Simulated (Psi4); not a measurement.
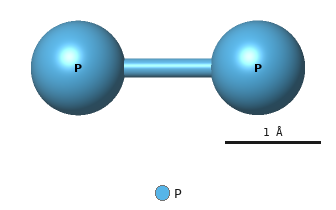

**Figure 1.** The structure as given in the input (ball-and-stick view, seen on its broad side). Bond lengths as drawn: P–P 1.89 Å.

Energy and gradient calculation of P2

The run: energy and gradient calculation of P2 (diphosphorus), SMILES P#P. Method and program: HF/def2-TZVPP, RHF (Psi4 1.11).

### What the program printed
```
[ 0.          0.          0.03550058]]

    h
    h
    h

    -----------------------------------------------------------------------

    Memory:     1.5 GiB
    Threads:    1
                ecpint, einsums, f̶o̶r̶t̶e̶, gauxc, gcp, g̶d̶m̶a̶, geometric, g̶p̶u̶_̶d̶f̶c̶c̶,
                i̶n̶t̶e̶g̶r̶a̶t̶o̶r̶x̶x̶, i̶p̶i̶, libefp, m̶d̶i̶, m̶p̶2̶d̶, m̶r̶c̶c̶, ooo,
                o̶p̶e̶n̶f̶e̶r̶m̶i̶o̶n̶p̶s̶i̶4̶, pcmsolver, p̶s̶i̶4̶f̶o̶c̶k̶c̶i̶, p̶s̶i̶x̶a̶s̶,
                p̶y̶e̶i̶n̶s̶u̶m̶s̶, r̶e̶s̶p̶, s̶i̶m̶i̶n̶t̶, s̶n̶s̶m̶p̶2̶,
                v̶2̶r̶d̶m̶_̶c̶a̶s̶s̶c̶f̶

gradient() will perform analytic gradient computation.

   => Loading Basis Set <=

    Name: DEF2-TZVPP
    Role: ORBITAL
    Keyword: BASIS

         ---------------------------------------------------------
                                   SCF
                              RHF Reference
                        1 Threads,   1525 MiB Core
         ---------------------------------------------------------

  ==> Geometry <==

    Molecular point group: c1
    Full point group: D_inf_h

    Geometry (in Angstrom), charge = 0, multiplicity = 1:

       Center              X                  Y                   Z               Mass
    ------------   -----------------  -----------------  -----------------  -----------------
         P            0.000000000000     0.000000000000    -0.946700000000    30.973761998420
         P            0.000000000000     0.000000000000     0.946700000000    30.973761998420

  Running in c1 symmetry.

  Rotational constants: A = ************  B =      0.30363  C =      0.30363 [cm^-1]
  Rotational constants: A = ************  B =   9102.66359  C =   9102.66359 [MHz]
  Nuclear repulsion =   62.884162036944126

  Charge       = 0
  Multiplicity = 1
  Electrons    = 30
  Nalpha       = 15
  Nbeta        = 15

  ==> Algorithm <==

  SCF Algorithm Type is DF.
  DIIS enabled.
  MOM disabled.
  Fractional occupation disabled.
  Guess Type is GWH.
  Energy threshold   = 1.00e-08
  Density threshold  = 1.00e-08
  Integral threshold = 1.00e-12

  ==> Primary Basis <==

  Basis Set: DEF2-TZVPP
    Blend: DEF2-TZVPP
    Number of shells: 28
    Number of basis functions: 84
    Number of Cartesian functions: 96
    Spherical Harmonics?: true
    Max angular momentum: 3

   => Loading Basis Set <=

    Name: (DEF2-TZVPP AUX)
    Role: JKFIT
    Keyword: DF_BASIS_SCF

  ==> Integral Setup <==

  DFHelper Memory: AOs need 0.015 GiB; user supplied 1.118 GiB.
  SCF_SUBTYPE=INCORE selected. In-core MEM_DF algorithm will be used.
  Using in-core AOs.

  ==> MemDFJK: Density-Fitted J/K Matrices <==

    J tasked:                   Yes
    K tasked:                   Yes
    wK tasked:                   No
    Memory [MiB]:              1144
    Algorithm:                 Core
    Schwarz Cutoff:           1E-12
    Mask sparsity (%):       0.9637
    Fitting Condition:        1E-10

   => Auxiliary Basis Set <=

  Basis Set: (DEF2-TZVPP AUX)
    Blend: DEF2-UNIVERSAL-JKFIT
    Number of shells: 76
    Number of basis functions: 256
    Number of Cartesian functions: 310
    Spherical Harmonics?: true
    Max angular momentum: 4

  Minimum eigenvalue in the overlap matrix is 1.5799153249E-03.
  Reciprocal condition number of the overlap matrix is 3.8702951474E-04.
    Using symmetric orthogonalization.

  ==> Pre-Iterations <==

  SCF Guess: Generalized Wolfsberg-Helmholtz applied to core Hamiltonian.

   -------------------------------------------------------
    Irrep   Nso     Nmo     Nalpha   Nbeta   Ndocc  Nsocc
   -------------------------------------------------------
     A         84      84      15      15      15       0
   -------------------------------------------------------
    Total      84      84      15      15      15       0
   -------------------------------------------------------

  ==> Iterations <==

                           Total Energy        Delta E     RMS |[F,P]|

   @DF-RHF iter   1:  -662.74521230477581   -6.62745e+02   1.30445e-01 ADIIS
   @DF-RHF iter   2:  -677.86899797215005   -1.51238e+01   3.39842e-02 DIIS/ADIIS
   @DF-RHF iter   3:  -680.92820728235017   -3.05921e+00   1.41610e-02 DIIS/ADIIS
   @DF-RHF iter   4:  -681.47154209128530   -5.43335e-01   2.40038e-03 DIIS/ADIIS
   @DF-RHF iter   5:  -681.47960681677557   -8.06473e-03   2.64632e-04 DIIS/ADIIS
   @DF-RHF iter   6:  -681.47991345640469   -3.06640e-04   7.65469e-05 DIIS
   @DF-RHF iter   7:  -681.47994586034531   -3.24039e-05   1.42723e-05 DIIS
   @DF-RHF iter   8:  -681.47994786200081   -2.00166e-06   2.80606e-06 DIIS
   @DF-RHF iter   9:  -681.47994796129205   -9.92912e-08   5.65107e-07 DIIS
   @DF-RHF iter  10:  -681.47994796562921   -4.33715e-09   8.50906e-08 DIIS
   @DF-RHF iter  11:  -681.47994796570299   -7.37828e-11   7.87526e-09 DIIS
  Energy and wave function converged.

  ==> Post-Iterations <==

    Orbital Energies [Eh]
    ---------------------

    Doubly Occupied:

       1A    -79.970156     2A    -79.970145     3A     -7.514927
       4A     -7.514221     5A     -5.407250     6A     -5.405958
       7A     -5.405958     8A     -5.405700     9A     -5.405700
      10A     -5.404866    11A     -0.899333    12A     -0.605755
      13A     -0.406813    14A     -0.369819    15A     -0.369819

    Virtual:

      16A      0.023083    17A      0.023083    18A      0.161175
      19A      0.273832    20A      0.305074    21A      0.305074
      22A      0.366840    23A      0.372195    24A      0.372195
      25A      0.385278    26A      0.414190    27A      0.414190
      28A      0.440975    29A      0.440975    30A      0.544189
      31A      0.544189    32A      0.648308    33A      0.750529
      34A      0.771977    35A      0.771977    36A      1.014305
      37A      1.309662    38A      1.327652    39A      1.327652
      40A      1.417562    41A      1.417562    42A      1.451478
      43A      1.451478    44A      1.490129    45A      1.490129
      46A      1.513430    47A      1.513430    48A      1.586544
      49A      1.586544    50A      1.636961    51A      1.648690
      52A      1.648690    53A      1.681086    54A      1.709987
      55A      1.709987    56A      1.768502    57A      1.768502
      58A      1.819975    59A      1.819975    60A      1.934885
      61A      1.934885    62A      2.040465    63A      2.290956
      64A      2.434864    65A      2.434864    66A      2.641049
      67A      6.093809    68A      6.101499    69A      6.101499
      70A      6.107977    71A      6.107977    72A      6.143518
      73A      6.143518    74A      6.283744    75A      6.283744
      76A      6.528532    77A      7.817875    78A      7.817875
      79A      7.890373    80A      7.890373    81A      7.979702
      82A      8.316565    83A     13.370827    84A     15.342647

    Final Occupation by Irrep:
              A
    DOCC [    15 ]
    NA   [    15 ]
    NB   [    15 ]

  @DF-RHF Final Energy:  -681.47994796570299

   => Energetics <=

    Nuclear Repulsion Energy =             62.8841620369441259
    One-Electron Energy =               -1068.6153747371395184
    Two-Electron Energy =                 324.2512647344924517
    Total Energy =                       -681.4799479657029906

Computation Completed

Properties will be evaluated at   0.000000,   0.000000,   0.000000 [a0]

Properties computed using the SCF density matrix

 Multipole Moments:

 ------------------------------------------------------------------------------------
     Multipole            Electronic (a.u.)      Nuclear  (a.u.)        Total (a.u.)
 ------------------------------------------------------------------------------------

 L = 1.  Multiply by 2.5417464519 to convert [e a0] to [Debye]
 Dipole X            :          0.0000000            0.0000000            0.0000000
 Dipole Y            :         -0.0000000            0.0000000           -0.0000000
 Dipole Z            :         -0.0000000            0.0000000           -0.0000000
 Magnitude           :                                                    0.0000000

 ------------------------------------------------------------------------------------

	total time  =          1 seconds =       0.02 minutes

         ------------------------------------------------------------
                                   SCF GRAD
         ------------------------------------------------------------

  ==> Geometry <==

    Molecular point group: c1
    Full point group: D_inf_h

    Geometry (in Angstrom), charge = 0, multiplicity = 1:

       Center              X                  Y                   Z               Mass
    ------------   -----------------  -----------------  -----------------  -----------------
         P            0.000000000000     0.000000000000    -0.946700000000    30.973761998420
         P            0.000000000000     0.000000000000     0.946700000000    30.973761998420

  Nuclear repulsion =   62.884162036944126

  ==> Basis Set <==

  Basis Set: DEF2-TZVPP
    Blend: DEF2-TZVPP
    Number of shells: 28
    Number of basis functions: 84
    Number of Cartesian functions: 96
    Spherical Harmonics?: true
    Max angular momentum: 3

  ==> DFJKGrad: Density-Fitted SCF Gradients <==

    Gradient:                    1
    J tasked:                  Yes
    K tasked:                  Yes
    wK tasked:                  No
    Integrals threads:           1
    Memory [MiB]:             1144
    Schwarz Cutoff:          1E-12
    Fitting Condition:       1E-10

   => Auxiliary Basis Set <=

  Basis Set: (DEF2-TZVPP AUX)
    Blend: DEF2-UNIVERSAL-JKFIT
    Number of shells: 76
    Number of basis functions: 256
    Number of Cartesian functions: 310
    Spherical Harmonics?: true
    Max angular momentum: 4

  -Total Gradient:
     Atom            X                  Y                   Z
    ------   -----------------  -----------------  -----------------
       1       -0.000000000000    -0.000000000000    -0.035500575636
       2        0.000000000000     0.000000000000     0.035500575636

	total time  =          0 seconds =       0.00 minutes
```

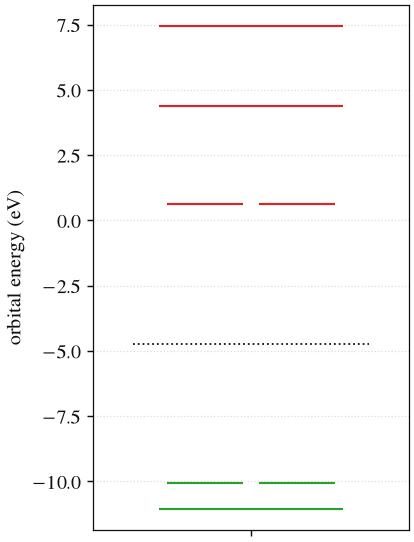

**Figure 2.** Orbital energies near the frontier; the dotted line parts filled from empty levels, and levels within 0.02 eV of each other stand side by side. Highest filled −10.06 eV, lowest empty 0.63 eV, 10.69 eV apart.

This output came from the following input.

### Input file (run.py)
```python
import psi4

psi4.set_memory(1600000000)
psi4.set_num_threads(1)
psi4.set_output_file('run.log', False)

molecule = psi4.geometry("""
P      0.000000     0.000000     0.000000
P      0.000000     0.000000     1.893400
units angstrom
symmetry c1
""")

psi4.set_options({
    'basis': 'def2-TZVPP',
    'reference': 'rhf',
    'scf_type': 'df',
    'guess': 'gwh',
})

e_tot, wfn = psi4.gradient('hf', return_wfn=True)
print('gradient / Eh bohr^-1')
print(e_tot.np.round(6))
print(f'energy = {wfn.energy():.10f} Eh')
```

Command:
```bash
python run.py
```

### Results in brief

```json
{"quantity": "outcome", "value": "converged"}
{"quantity": "total energy", "value": "−681.479948 hartree"}
{"quantity": "basis functions", "value": "84"}
{"quantity": "largest force", "value": "1.826 eV/Å"}
{"quantity": "HOMO", "value": "−10.06 eV"}
{"quantity": "LUMO", "value": "0.63 eV"}
{"quantity": "dipole moment", "value": "0.00 D"}
{"quantity": "hardware", "value": "1 thread of Intel Xeon (Granite Rapids), 192 GiB of memory available, shared host"}
{"quantity": "wall time", "value": "1.7 s"}
{"quantity": "peak memory", "value": "0.22 GiB"}
```
